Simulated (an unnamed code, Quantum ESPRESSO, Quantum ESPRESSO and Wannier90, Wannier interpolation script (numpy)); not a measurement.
# free-standing triangular Ni monolayer, spacing 2.778 A: intrinsic Hall effects

Wanted: a Wannier model of free-standing triangular Ni monolayer, spacing 2.778 A with spin–orbit coupling, checked against the run, and its Hall response.

Method: PBE, plane waves, spinors with spin–orbit coupling; Wannier interpolation, in Quantum ESPRESSO and Wannier90.

### Step 1. Set-up

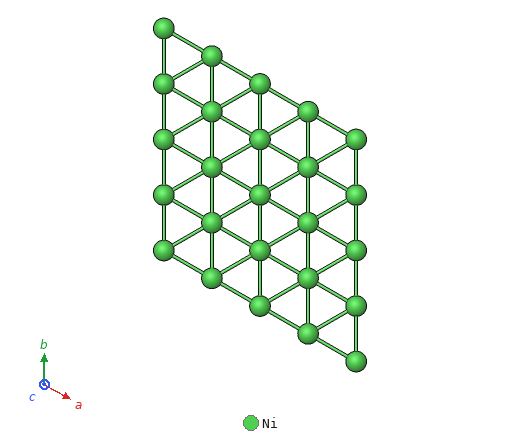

The cell as given, from above (nickel green). 4×4×1 cells are drawn. Some periodic images of atoms are drawn too.

The cell holds 1 atom: 1 Ni. Cell: a = 2.778 Å, b = 2.778 Å, c = 14.000 Å, α = 90.0°, β = 90.0°, γ = 120.0°. model lattice. Vacuum lies along c.

 

### Step 2. SCF on spinors

Without spin–orbit coupling the anomalous Hall conductivity of a collinear magnet vanishes, so the run uses two-component states. It also sets the energy scale for the windows of the Wannier step. With the coupling on, the direction of the moments lowers the symmetry and decides which components may be finite.

Starting order: parallel moments, majority spin along (0.00, 0.00, 1.00).

Input file scf.in:

```
&control
  calculation = 'scf', prefix = 'w', outdir = './tmp', pseudo_dir = './pseudo'
/
&system
  ibrav = 0, nat = 1, ntyp = 1
  ecutwfc = 83
  occupations = 'smearing', smearing = 'fd', degauss = 0.003675
  nbnd = 29
  noncolin = .true., lspinorb = .true.
  starting_magnetization(1) = 0.083, angle1(1) = 0.0000, angle2(1) = 0.0000
/
&electrons
  conv_thr = 1e-09, mixing_beta = 0.4, mixing_mode = 'plain', electron_maxstep = 100
/
CELL_PARAMETERS angstrom
 2.77800000 0.00000000 0.00000000
 -1.38900000 2.40581900 0.00000000
 0.00000000 0.00000000 14.00000000
ATOMIC_SPECIES
 Ni 1.0 Ni.upf
ATOMIC_POSITIONS crystal
 Ni 0.00000000 0.00000000 0.50000000
K_POINTS automatic
 9 9 1 0 0 0
```

Started as:

```
OMP_NUM_THREADS=1 mpirun -n 2 pw.x -nk 2 -in scf.in > scf.out
```

Log:

```text
[excerpt: banner, timings and solver notes left out]
Program PWSCF v.7.5 starts
     bravais-lattice index     =            0
     lattice parameter (alat)  =       5.2497  a.u.
     unit-cell volume          =     631.4222 (a.u.)^3
     number of atoms/cell      =            1
     number of atomic types    =            1
     number of electrons       =        18.00
     number of Kohn-Sham states=           29
     kinetic-energy cutoff     =      83.0000  Ry
     charge density cutoff     =     332.0000  Ry
     scf convergence threshold =      1.0E-09
     mixing beta               =       0.4000
     number of iterations used =            8  plain     mixing
     Exchange-correlation= PBE
                           (   1   4   3   4   0   0   0)
     Noncollinear calculation with spin-orbit
     celldm(1)=   5.249659  celldm(2)=   0.000000  celldm(3)=   0.000000
     celldm(4)=   0.000000  celldm(5)=   0.000000  celldm(6)=   0.000000
     crystal axes: (cart. coord. in units of alat)
               a(1) = (   1.000000   0.000000   0.000000 )
               a(2) = (  -0.500000   0.866026   0.000000 )
               a(3) = (   0.000000   0.000000   5.039597 )
     reciprocal axes: (cart. coord. in units 2 pi/alat)
               b(1) = (  1.000000  0.577350 -0.000000 )
               b(2) = (  0.000000  1.154700  0.000000 )
               b(3) = (  0.000000 -0.000000  0.198429 )
     PseudoPot. # 1 for Ni read from file:
     ./pseudo/Ni.upf
     Pseudo is Norm-conserving + core correction, Zval = 18.0
     Generated using ONCVPSP code by D. R. Hamann
     atomic species   valence    mass     pseudopotential
     Ni               18.00     1.00000     Ni( 1.00)
     24 Sym. Ops., with inversion, found
   Cartesian axes
     site n.     atom                  positions (alat units)
         1        Ni     tau(   1) = (   0.0000000   0.0000000   2.5197984  )
     number of k points=    12  Fermi-Dirac smearing, width (Ry)=  0.0037
                       cart. coord. in units 2pi/alat
        k(    1) = (   0.0000000   0.0000000   0.0000000), wk =   0.0123457
        k(    2) = (   0.0000000   0.1283000   0.0000000), wk =   0.0740741
        k(    3) = (   0.0000000   0.2566001   0.0000000), wk =   0.0740741
        k(    4) = (   0.0000000   0.3849001   0.0000000), wk =   0.0740741
        k(    5) = (   0.0000000   0.5132001   0.0000000), wk =   0.0740741
        k(    6) = (   0.1111111   0.1924501   0.0000000), wk =   0.0740741
        k(    7) = (   0.1111111   0.3207501   0.0000000), wk =   0.1481481
        k(    8) = (   0.1111111   0.4490501   0.0000000), wk =   0.1481481
[... cut ...]
          k = 0.1111 0.5774 0.0000 (  8070 PWs)   bands (ev):
  -105.3836-104.3628 -67.0605 -66.6286 -65.1696 -64.5592 -64.1172 -64.0663
    -4.8029  -4.3409  -4.0625  -3.6662  -3.2830  -3.2059  -3.0299  -2.5343
    -2.3273  -2.2885   0.3702   0.3759   2.2221   2.4734   5.5809   5.6232
     7.4760   7.4824   8.9017   8.9767   9.0913
          k = 0.2222 0.3849 0.0000 (  8046 PWs)   bands (ev):
  -105.3842-104.3634 -67.0576 -66.6273 -65.1657 -64.5572 -64.1172 -64.0622
    -4.3757  -4.2072  -4.0675  -3.7374  -3.5645  -3.4789  -3.2179  -2.9348
    -2.5743  -2.3407  -1.6100  -1.1683   3.5624   3.5809   6.0825   6.1409
     7.1310   7.1776   7.3774   7.4357   7.4690
          k = 0.2222 0.5132 0.0000 (  8043 PWs)   bands (ev):
  -105.3834-104.3626 -67.0612 -66.6289 -65.1706 -64.5595 -64.1172 -64.0675
    -4.4505  -4.2276  -3.8458  -3.7567  -3.6453  -3.1873  -2.9532  -2.9298
    -2.5209  -2.4838   0.6099   0.7855   3.7923   3.9186   5.6643   5.6737
     6.6216   6.6902   8.3836   8.4428   8.8392
          k = 0.3333 0.5774 0.0000 (  8046 PWs)   bands (ev):
  -105.3832-104.3623 -67.0625 -66.6295 -65.1725 -64.5602 -64.1172 -64.0695
    -4.1723  -4.1019  -4.0152  -4.0100  -3.3390  -3.2073  -3.1718  -2.7660
    -2.7193  -2.5210   3.1692   3.2144   3.2792   3.3083   3.7488   3.8901
     7.1924   7.2024   9.1326   9.1668   9.1771
     the Fermi energy is    -2.2703 ev
!    total energy              =    -335.39721872 Ry
     estimated scf accuracy    <          2.8E-10 Ry
     smearing contrib. (-TS)   =      -0.00207965 Ry
     internal energy E=F+TS    =    -335.39513908 Ry
     The total energy is F=E-TS. E is the sum of the following terms:
     one-electron contribution =    -814.90577610 Ry
     hartree contribution      =     406.09599949 Ry
     xc contribution           =     -42.64383450 Ry
     ewald contribution        =     116.05847204 Ry
     total magnetization       =     0.00     0.00     0.90 Bohr mag/cell
     absolute magnetization    =     1.09 Bohr mag/cell
     convergence has been achieved in  17 iterations
     XML data file, charge density, pseudopotentials, collected wavefunctions
     Called by init_run:
     Called by electrons:
     Called by c_bands:
     Called by *egterg:
     Called by h_psi:
                                        0.00s GPU  (     384 calls)
     General routines
     Parallel routines
=------------------------------------------------------------------------------=
   JOB DONE.
=------------------------------------------------------------------------------=
=------------------------------------------------------------------------------=
   JOB DONE.
=------------------------------------------------------------------------------=
```

Wall time 70 s (2 MPI ranks of Arm Neoverse V1, shared host); 2.3 min of CPU time.

Numbers from this step:

* Fermi energy: -2.270 eV
* magnetization: 0, 0, 0.9 μB
* absolute magnetization: 1.09 μB

Spin moment in the sphere by atom:

| atom | x (μB) | y (μB) | z (μB) | size |
| --- | --- | --- | --- | --- |
| Ni1 | 0.000 | 0.000 | 0.983 | 0.983 |

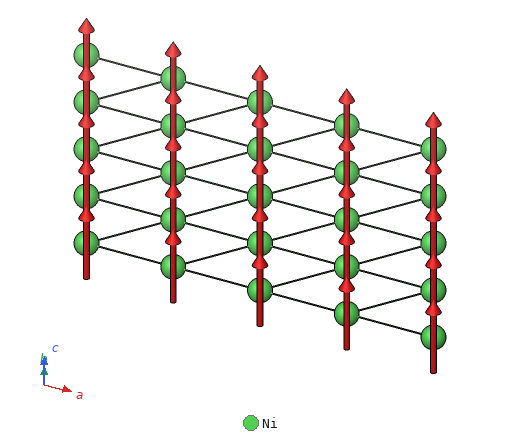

Spin moment in the sphere as arrows, the longest 0.983 μB. 4×4×1 cells are drawn. Some periodic images of atoms are drawn too.

The run ends ferromagnetic, in the typed pattern.

### Step 3. States along a path

A path that lies mostly off the mesh serves as the test of the interpolation.

Input file bands.in:

```
&control
  calculation = 'bands', prefix = 'w', outdir = './tmp', pseudo_dir = './pseudo', verbosity = 'low'
/
&system
  ibrav = 0, nat = 1, ntyp = 1
  ecutwfc = 83
  occupations = 'smearing', smearing = 'fd', degauss = 0.003675
  nbnd = 29
  noncolin = .true., lspinorb = .true.
  starting_magnetization(1) = 0.083, angle1(1) = 0.0000, angle2(1) = 0.0000
/
&electrons
  conv_thr = 1e-09, mixing_beta = 0.4, mixing_mode = 'plain', electron_maxstep = 100, diago_full_acc = .true.
/
CELL_PARAMETERS angstrom
 2.77800000 0.00000000 0.00000000
 -1.38900000 2.40581900 0.00000000
 0.00000000 0.00000000 14.00000000
ATOMIC_SPECIES
 Ni 1.0 Ni.upf
ATOMIC_POSITIONS crystal
 Ni 0.00000000 0.00000000 0.50000000
K_POINTS crystal_b
4
 0.00000000 0.00000000 0.00000000 10
 0.49999997 0.00000004 0.00000000 10
 0.33333331 0.33333340 0.00000000 10
 0.00000000 0.00000000 0.00000000 10
```

Started as:

```
OMP_NUM_THREADS=1 mpirun -n 2 pw.x -nk 2 -in bands.in > bands.out
```

Log:

```text
[excerpt: banner, timings and solver notes left out]
[banner, memory and clock lines left out]
     bravais-lattice index     =            0
     lattice parameter (alat)  =       5.2497  a.u.
     unit-cell volume          =     631.4222 (a.u.)^3
     number of atoms/cell      =            1
     number of atomic types    =            1
     number of electrons       =        18.00
     number of Kohn-Sham states=           29
     kinetic-energy cutoff     =      83.0000  Ry
     charge density cutoff     =     332.0000  Ry
     Exchange-correlation= PBE
[...]
-3.0551  -2.9137  -2.1351  -2.0054  -0.6947  -0.6368   2.4528   2.4995
     3.5427   3.6145   4.0112   4.0310   7.0014
          k = 0.0000 0.0000 0.0000 (  8087 PWs)   bands (ev):
  -105.3886-104.3679 -67.0384 -66.6188 -65.1393 -64.5452 -64.1176 -64.0345
    -6.6690  -6.6454  -4.0638  -3.8748  -3.5949  -3.5052  -3.4102  -3.0791
    -3.0718  -2.9219  -2.0625  -1.9704  -0.8660  -0.7631   2.3693   2.4154
     3.4514   3.5243   3.9292   3.9484   6.9100
     XML data file, pseudopotentials, collected wavefunctions
                                        0.00s GPU  (     865 calls)
                                        0.00s GPU  (     865 calls)
```

The job ended after 78 s (2 MPI ranks).

### Step 4. Non-self-consistent run

This interface needs every point of a uniform mesh, without symmetry, and many empty states for the outer window.

Input file nscf.in:

```
&control
  calculation = 'nscf', prefix = 'w', outdir = './tmp', pseudo_dir = './pseudo', verbosity = 'low'
/
&system
  ibrav = 0, nat = 1, ntyp = 1
  ecutwfc = 83
  occupations = 'smearing', smearing = 'fd', degauss = 0.003675
  nbnd = 89
  noncolin = .true., lspinorb = .true.
  starting_magnetization(1) = 0.083, angle1(1) = 0.0000, angle2(1) = 0.0000
  nosym = .true., noinv = .true.
/
&electrons
  conv_thr = 1e-09, mixing_beta = 0.4, mixing_mode = 'plain', electron_maxstep = 100, diago_full_acc = .true.
/
CELL_PARAMETERS angstrom
 2.77800000 0.00000000 0.00000000
 -1.38900000 2.40581900 0.00000000
 0.00000000 0.00000000 14.00000000
ATOMIC_SPECIES
 Ni 1.0 Ni.upf
ATOMIC_POSITIONS crystal
 Ni 0.00000000 0.00000000 0.50000000
K_POINTS crystal
36
 0.0000000000 0.0000000000 0.0000000000 0.02777778
 0.0000000000 0.1666666667 0.0000000000 0.02777778
 0.0000000000 0.3333333333 0.0000000000 0.02777778
 ... (the rest of the uniform mesh)
```

Started as:

```
OMP_NUM_THREADS=1 mpirun -n 2 pw.x -nk 2 -in nscf.in > nscf.out
```

Log:

```text
[excerpt: banner, timings and solver notes left out]
[banner, memory and clock lines left out]
     bravais-lattice index     =            0
     lattice parameter (alat)  =       5.2497  a.u.
     unit-cell volume          =     631.4222 (a.u.)^3
     number of atoms/cell      =            1
     number of atomic types    =            1
     number of electrons       =        18.00
     number of Kohn-Sham states=           89
     kinetic-energy cutoff     =      83.0000  Ry
     charge density cutoff     =     332.0000  Ry
     Exchange-correlation= PBE
[...]
The potential is recalculated from file :
     ./tmp/w.save/charge-density
     Starting wfcs are   20 randomized atomic wfcs +   69 random wfcs
     Band Structure Calculation
MPI_ABORT was invoked on rank 1 in communicator MPI_COMM_WORLD
  Errorcode: 316
NOTE: invoking MPI_ABORT causes Open MPI to kill all MPI processes.
You may or may not see output from other processes, depending on
exactly when Open MPI kills them.
"abort". This may have caused other processes in the application to be
terminated by signals sent by prterun (as reported here).
"abort". This may have caused other processes in the application to be
terminated by signals sent by prterun (as reported here).
```

It took 20 s on 2 MPI ranks.

The run ended with an error.

### Step 5. Summary of results

* Hall conductivities: none obtained

In words: No Hall value is taken from this chain: it ended before the sums over the zone.

[Logs and program files are shortened in this print: banners, set-up blocks, solver, clock and traceback lines can be left out without a mark of their own.]

[Logs are printed without paths, hosts, clocks, repeated set-up lines and the standing remarks that a program may print on its own settings, such as how far it seeks lower states.]

[Hosts, paths, dates, database ids (printed as entryN), source tags and the programs' standing remarks are cut or masked in the printed files.]

[Where a cell is said to come from a database of computed structures, the database is the Materials Project.]

[Lattice constants of own cells that a recipe calls measured were typed without a cited source.]
